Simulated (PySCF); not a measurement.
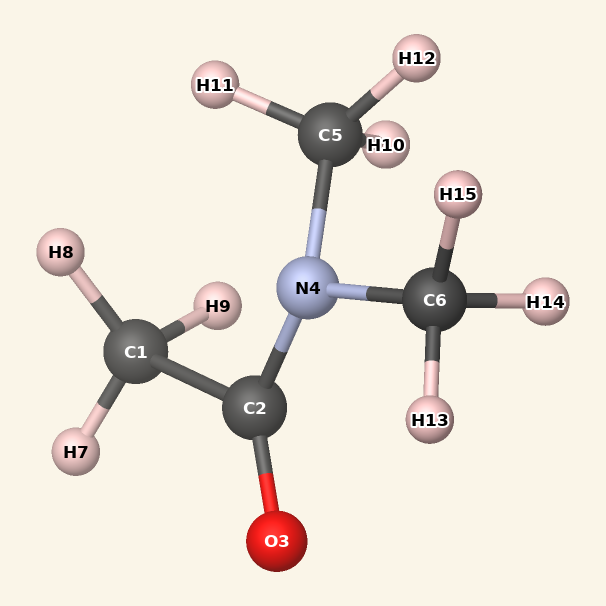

Geometry: a distorted geometry made from a computed GFN2-xTB structure, not a minimum. Electric field gradients from the ground-state density, PBE0/pcSseg-1 (PySCF 2.14.0), non-relativistic apart from any core potentials.

Give the largest field-gradient component, the quadrupole coupling constant and the asymmetry for 17O at O3 (Q = −25.6 mb), 14N at N4 (Q = 20.44 mb), 2H at H7 (Q = 2.86 mb), 2H at H8 (Q = 2.86 mb).

```tsv
atom	V_zz (a.u.)	e²qQ/h (MHz)	η
O3	−1.619	9.74	0.11
N4	−1.033	−4.96	0.03
H7	0.339	0.228	0.02
H8	0.263	0.177	0.04
```

Run time: the PBE0/pcSseg-1 NMR shielding run behind this (15 atoms in its input) took 15 s on one thread (processor not recorded).
